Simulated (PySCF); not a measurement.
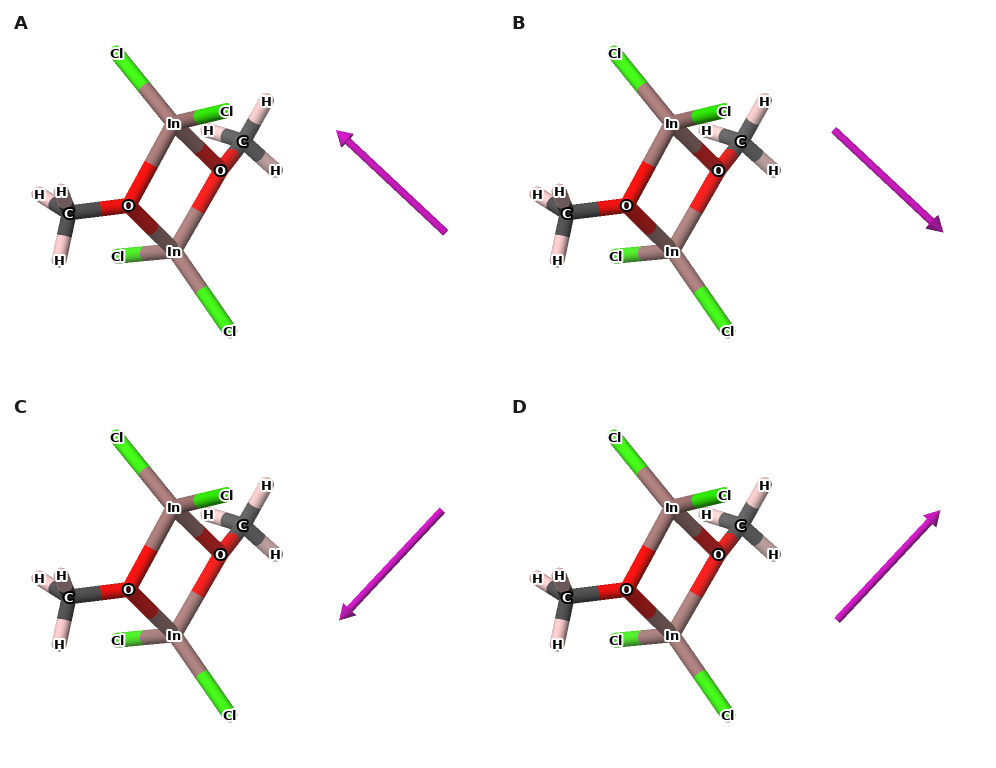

The same molecule four times, each with an arrow. The geometry was computed by an optimisation with PBE0-D3(BJ)/def2-SVP. No frequency run is at hand to confirm it as a minimum. Properties computed with PBE0/def2-SVPD, gas phase, core potentials on In (PySCF 2.14.0).

Which arrow points along the dipole moment, from the negative to the positive end?

Answer. A. The dipole moment is 0.88 D.

Timing: the TDDFT PBE0/def2-SVPD run behind this (16 atoms in its input) needed 15 min of wall time on one thread of Arm Neoverse V1, with a peak memory of 1.6 GiB. The host was shared with other jobs, which can slow a run.
